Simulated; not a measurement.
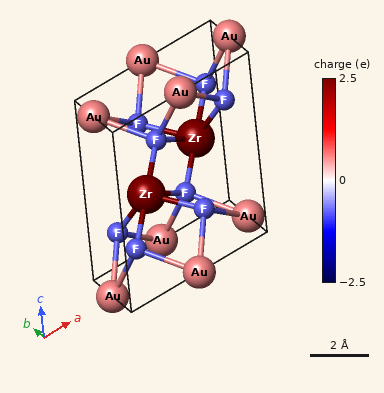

The image is a ball-and-stick drawing of a crystal, viewed slightly off an axis. The edges of the simulation cell are marked. The atoms of this ZrAuF4 cell are coloured by their Bader charge.

The numbers come from DFT, PAW plane waves, PBEsol, using a 420 eV plane-wave basis, a 5×5×5 k-point mesh, Fermi-Dirac smearing of 0.13 eV, no spin polarisation.

**Interpret the colouring.**

Most positive: Zr; most negative: F. Charges: about Zr +2.4 e; Au +0.6 e; F -0.7 e.

The cell started as a generated cell, made by putting these elements into a known structure type (the compound may or may not exist in this form). The atoms were relaxed in a fixed cell with DFT, PAW plane waves, PBEsol.

At this level of theory the cell isn't at rest (compressed, at 7 GPa), so its distances can differ from those at equilibrium, the more so the softer the solid.

Run time: the run behind this (12 atoms in its input) needed 2.8 min of wall time on 2 threads of Arm Neoverse N1, with a peak memory of 0.58 GiB. The host was shared, and the program was a development build.
